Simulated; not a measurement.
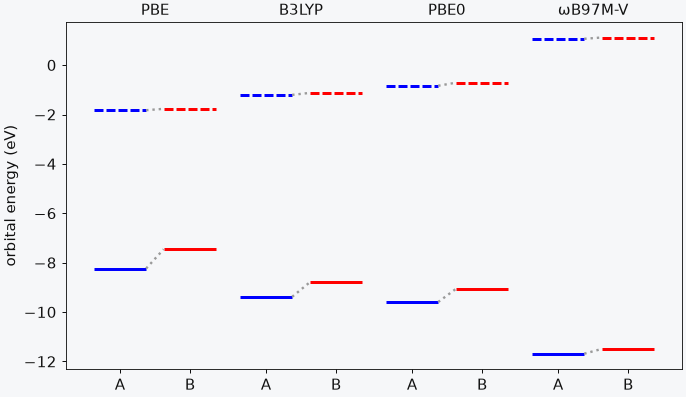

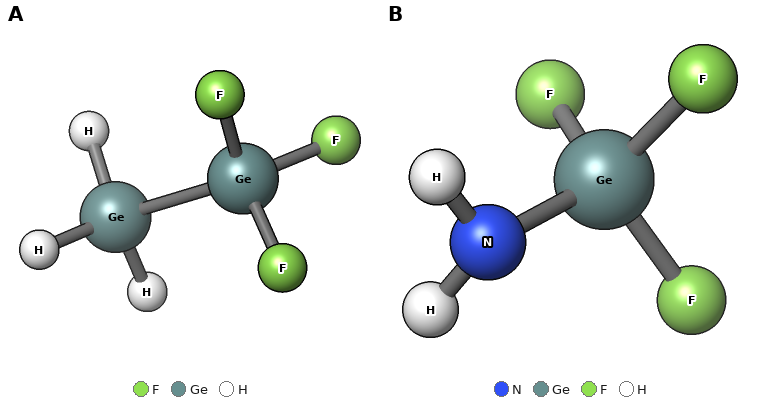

One change: A, Ge₂H₃F₃ (SMILES [F][Ge]([F])([F])[GeH3]), becomes B, GeNH₂F₃ (SMILES [NH2][Ge]([F])([F])[F]). GeH₃ on Ge is replaced by NH₂. HOMO (solid) and LUMO (dashed) computed in def2-TZVPP at PBE0-D4/def2-TZVP geometries, both minima by their frequencies, gas phase. Empty levels above zero depend strongly on the basis.

Question: What does the change do to HOMO and LUMO?

Answer: PBE: the HOMO rises by 0.78 eV, the LUMO rises by 0.06 eV, and the separation goes from 6.41 to 5.68 eV. B3LYP: the HOMO rises by 0.58 eV, the LUMO rises by 0.08 eV, and the separation goes from 8.18 to 7.67 eV. PBE0: the HOMO rises by 0.53 eV, the LUMO rises by 0.12 eV, and the separation goes from 8.76 to 8.35 eV. ωB97M-V: the HOMO rises by 0.19 eV, the LUMO rises by 0.05 eV, and the separation goes from 12.75 to 12.61 eV.

Question: Do the functionals agree on the effect?

Answer: They agree on the direction for both levels; the HOMO shift lies between 0.19 and 0.78 eV and the LUMO shift between 0.05 and 0.12 eV, while the separations themselves differ by up to 6.9 eV between functionals.
